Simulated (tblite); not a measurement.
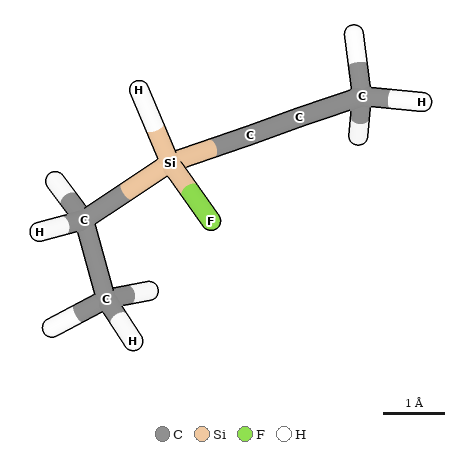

C5H9FSi, before the relaxation. Style: stick. Shown from a free direction.

Theory: GFN2-xTB geometry optimisation, gas phase (tblite 0.8.0).

```xyz
16

C     3.4047   -0.7247   -0.0194
C     2.1147   -0.0364    0.1919
C     1.0816    0.5145    0.3910
Si   -0.5636    1.3924    0.6711
F    -0.8664    1.3818    2.2637
C    -1.9920    0.5209   -0.1776
C    -2.2442   -0.9131    0.2530
H     4.0157   -0.6958    0.8915
H     3.2409   -1.7713   -0.2946
H     3.9562   -0.2410   -0.8181
H    -0.4903    2.7922    0.2143
H    -2.9014    1.1031    0.0004
H    -1.8126    0.5386   -1.2461
H    -3.0965   -1.3265   -0.2925
H    -2.4718   -0.9696    1.3295
H    -1.3826   -1.5560    0.0666
```

### Where does the relaxation end?

Over 82 geometry steps the energy falls by 0.095 eV. H16 moves most after the best rigid fit: 0.16 Å. By element the largest moves are H 0.16 Å, C 0.11 Å, Si 0.05 Å, F 0.03 Å. Among the contacts that change: C3–Si4 1.886 → 1.842 Å, C1–C2 1.477 → 1.444 Å, Si4–C6 1.876 → 1.900 Å, C2–C3 1.188 → 1.205 Å. Among the angles between lasting bonds that change: F5–Si4–H11 108.7° → 104.3°, C6–Si4–H11 109.8° → 114.1°, Si4–C6–C7 115.9° → 113.0°. Cost: 0.78 s on 1 thread of Arm Neoverse N1 (shared host).

History of the run:

| step | E − E(0), eV |
| --- | --- |
| 0 | 0.0000 |
| 1 | 0.1296 |
| 2 | -0.0574 |
| 3 | -0.0643 |
| 4 | -0.0709 |
| 5 | -0.0758 |
| 6 | -0.0792 |
| 7 | -0.0822 |
| 8 | -0.0842 |
| 9 | -0.0855 |
| 10 | -0.0866 |
| 14 | -0.0893 |
| 18 | -0.0907 |
| 21 | -0.0917 |
| 25 | -0.0925 |
| 29 | -0.0932 |
| 33 | -0.0934 |
| 37 | -0.0936 |
| 40 | -0.0938 |
| 44 | -0.0941 |
| 48 | -0.0944 |
| 52 | -0.0945 |
| 55 | -0.0946 |
| 59 | -0.0947 |
| 63 | -0.0949 |
| 67 | -0.0950 |
| 71 | -0.0951 |
| 74 | -0.0953 |
| 78 | -0.0954 |
| 82 | -0.0955 |

The structure at the end:

```xyz
16

C     3.3044   -0.7498   -0.0184
C     2.0648   -0.0439    0.2059
C     1.0335    0.5506    0.3961
Si   -0.5589    1.4370    0.6601
F    -0.8705    1.4102    2.2489
C    -1.9776    0.5238   -0.2146
C    -2.1387   -0.9203    0.2560
H     3.9089   -0.7361    0.8879
H     3.1014   -1.7845   -0.2936
H     3.8616   -0.2717   -0.8237
H    -0.4738    2.8550    0.3330
H    -2.9155    1.0576   -0.0462
H    -1.8113    0.5302   -1.2932
H    -2.9674   -1.4040   -0.2593
H    -2.3358   -0.9542    1.3251
H    -1.2327   -1.4909    0.0609
```

After the run, drawn alike:

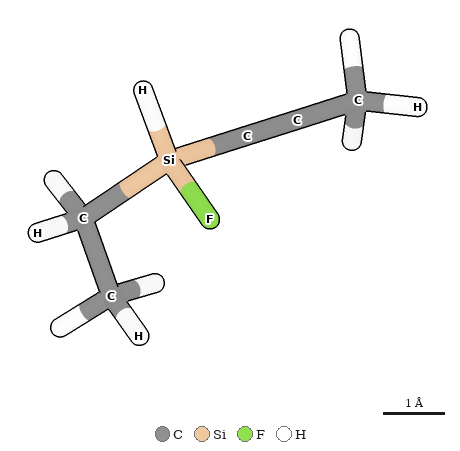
